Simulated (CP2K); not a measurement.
# CH6GaNS (SMILES [CH3][Ga]([NH2])[SH]) at GFN2-xTB

Aim: the vertical electron affinity of CH6GaNS at GFN2-xTB, from 2 runs. 

Program for the calculation: CP2K 2026.2.

2 further runs of the same task are left out: 2 set aside as unsound or not needed.

## Step 1: The structure to begin with

CH6GaNS has 10 atoms, charge 0, and is taken as a singlet. SMILES: `[CH3][Ga]([NH2])[SH]`. Geometry: a GFN2-xTB relaxation, a rough one for these elements and not checked as a minimum. This is one conformer, not always the lowest.

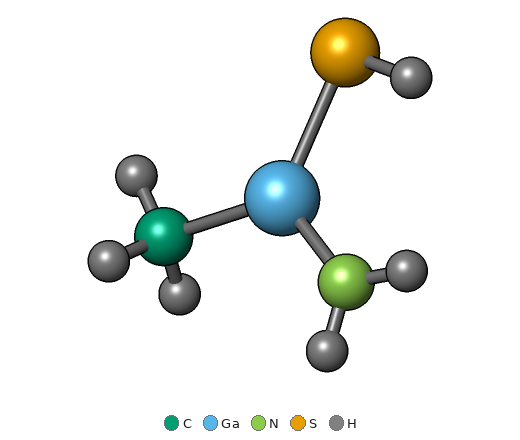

Viewed from a chosen angle; carbon teal, gallium blue, nitrogen green, sulfur amber, hydrogen grey.

## Step 2: A single-point energy at GFN2-xTB

The input, run.inp:

```
&FORCE_EVAL
    METHOD QUICKSTEP
    &DFT
        CHARGE 0
        MULTIPLICITY 1
        &QS
            METHOD XTB
            EPS_DEFAULT 1.0E-10
            &XTB
                GFN_TYPE TBLITE
                &TBLITE
                    METHOD GFN2
                &END TBLITE
                CHECK_ATOMIC_CHARGES F
            &END XTB
        &END QS
        &POISSON
            PERIODIC NONE
            POISSON_SOLVER ANALYTIC
        &END POISSON
        &SCF
            SCF_GUESS ATOMIC
            EPS_SCF 1.0E-06
            MAX_SCF 150
            ADDED_MOS 2
            &DIAGONALIZATION
                ALGORITHM STANDARD
            &END DIAGONALIZATION
            &MIXING
                METHOD DIRECT_P_MIXING
                ALPHA 0.4
            &END MIXING
        &END SCF
        &PRINT
            &MOMENTS
                PERIODIC F
                REFERENCE COM
                MAX_MOMENT 1
            &END MOMENTS
            &MO ON
                ENERGIES T
                OCCUPATION_NUMBERS T
                NDIGITS 6
                &EACH
                    QS_SCF 0
                &END EACH
                ADD_LAST NUMERIC
            &END MO
            &HIRSHFELD OFF
            &END HIRSHFELD
        &END PRINT
    &END DFT
    &SUBSYS
        &CELL
            ABC [angstrom] 13.4 14.1 14
            PERIODIC NONE
        &END CELL
        &COORD
            C     -0.993420     1.401460     0.639010
            Ga    -0.042270    -0.105430    -0.328280
            N      1.199220    -1.153950     0.510110
            S     -0.369290    -0.627630    -2.474200
            H     -1.680480     1.903680    -0.045390
            H     -1.559470     1.013920     1.488290
            H     -0.270260     2.129400     1.012140
            H      1.708460    -1.942330     0.131200
            H      1.439140    -1.052170     1.486240
            H      0.568370    -1.566950    -2.419110
        &END COORD
        &TOPOLOGY
            &CENTER_COORDINATES
            &END CENTER_COORDINATES
        &END TOPOLOGY
    &END SUBSYS
&END FORCE_EVAL

&GLOBAL
    PROJECT run
    RUN_TYPE ENERGY
    PRINT_LEVEL MEDIUM
&END GLOBAL
```

Launch:

```console
$ OMP_NUM_THREADS=1 cp2k.psmp -i run.inp -o run.out
```

Log:

```text
CP2K| version string:                                       CP2K version 2026.2
[...]
 GLOBAL| Method name                                                        CP2K
[...]
 GLOBAL| Run type                                                         ENERGY
[...]
                             - Atoms:                                         10
[...]
                             - Spherical basis functions:                     32
[...]
 Number of electrons:                                                         24
[...]
  *** SCF run converged in    13 steps ***
[...]
  Fermi energy:                                                -0.27766196421705
[...]
 TB_DIPOLE| Moment [Debye]          0.86789241      -0.17476457       1.84898226
 TB_DIPOLE| Derivative [a.u.]       0.00000000       0.00000000       0.00000000
[...]
 ENERGY| Total FORCE_EVAL ( QS ) energy [hartree]            -12.586069189838428
[...]
```

It took 0.42 s on 1 thread of Arm Neoverse N1, shared host; peak memory 0.14 GiB.

## Step 3: The doublet anion

The input, job.inp:

```
&GLOBAL
 PROJECT job
 RUN_TYPE ENERGY
 PRINT_LEVEL MEDIUM
&END GLOBAL

&FORCE_EVAL
 METHOD QUICKSTEP
 &DFT
  CHARGE -1
  MULTIPLICITY 2
  UKS T
  &QS
   METHOD XTB
   EPS_DEFAULT 1.0E-10
   &XTB
    GFN_TYPE TBLITE
    &TBLITE
     METHOD GFN2
    &END TBLITE
    CHECK_ATOMIC_CHARGES F
   &END XTB
  &END QS
  &POISSON
   PERIODIC NONE
   POISSON_SOLVER ANALYTIC
  &END POISSON
  &SCF
   SCF_GUESS ATOMIC
   EPS_SCF 1.0E-06
   MAX_SCF 150
   ADDED_MOS 2
   &DIAGONALIZATION
    ALGORITHM STANDARD
   &END DIAGONALIZATION
   &MIXING
    METHOD DIRECT_P_MIXING
    ALPHA 0.4
   &END MIXING
   &SMEAR ON
    METHOD FERMI_DIRAC
    ELECTRONIC_TEMPERATURE [K] 300
   &END SMEAR
  &END SCF
  &PRINT
   &MOMENTS
    PERIODIC F
    REFERENCE COM
    MAX_MOMENT 1
   &END MOMENTS
   &MO ON
    ENERGIES T
    OCCUPATION_NUMBERS T
    NDIGITS 6
    &EACH
     QS_SCF 0
    &END EACH
    ADD_LAST NUMERIC
   &END MO
   &HIRSHFELD OFF
   &END HIRSHFELD
  &END PRINT
 &END DFT
 &SUBSYS
  &CELL
   ABC [angstrom] 13.4 14.1 14
   PERIODIC NONE
  &END CELL
  &COORD
   C     -0.993420     1.401460     0.639010
   Ga    -0.042270    -0.105430    -0.328280
   N      1.199220    -1.153950     0.510110
   S     -0.369290    -0.627630    -2.474200
   H     -1.680480     1.903680    -0.045390
   H     -1.559470     1.013920     1.488290
   H     -0.270260     2.129400     1.012140
   H      1.708460    -1.942330     0.131200
   H      1.439140    -1.052170     1.486240
   H      0.568370    -1.566950    -2.419110
  &END COORD
  &TOPOLOGY
   &CENTER_COORDINATES
   &END CENTER_COORDINATES
  &END TOPOLOGY
 &END SUBSYS
&END FORCE_EVAL
```

Launch:

```console
$ OMP_NUM_THREADS=1 cp2k.psmp -i job.inp > job.out 2>&1
```

Log:

```text
CP2K| version string:                                       CP2K version 2026.2
[...]
 GLOBAL| Method name                                                        CP2K
[...]
 GLOBAL| Run type                                                         ENERGY
[...]
                             - Atoms:                                         10
[...]
                             - Spherical basis functions:                     32
[...]
 Number of electrons:                                                         13
[...]
  *** SCF run converged in    14 steps ***
[...]
  Fermi energy:                                                -0.04119443355729
[...]
 TB_DIPOLE| Moment [Debye]          1.13974487      -0.86546137       0.99765262
 TB_DIPOLE| Derivative [a.u.]       0.00000000       0.00000000       0.00000000
[...]
 ENERGY| Total FORCE_EVAL ( QS ) energy [hartree]            -12.731531493796441
[...]
```

It took 0.44 s on 1 thread of Arm Neoverse N1, shared host; peak memory 0.14 GiB.

## Step 4: What came out

At GFN2-xTB:

| quantity | value |
| --- | --- |
| singlet CH6GaNS: total energy | -12.58607 Eh |
| singlet CH6GaNS: dipole moment (from atomic charges alone) | 2.05 D |
| singlet CH6GaNS: HOMO energy | -10.48 eV |
| singlet CH6GaNS: LUMO energy | -6.66 eV |
| singlet CH6GaNS: HOMO–LUMO gap | 3.82 eV |
| doublet anion: total energy | -12.73153 Eh |
| doublet anion: HOMO energy (highest over α and β) | -1.25 eV |
| doublet anion: LUMO energy (lowest over α and β) | -0.99 eV |
| vertical electron affinity (to the doublet anion) | 3.958 eV |

In words: At fixed nuclei the extra electron is bound by 3.96 eV (382 kJ/mol). A minimal valence basis can't be trusted even for the sign of an electron affinity. No empirical shift is applied, and without it xTB methods put this difference several eV too high. The dipole (singlet CH6GaNS) comes from point charges on the atoms alone, without atomic dipoles, so it is partial.
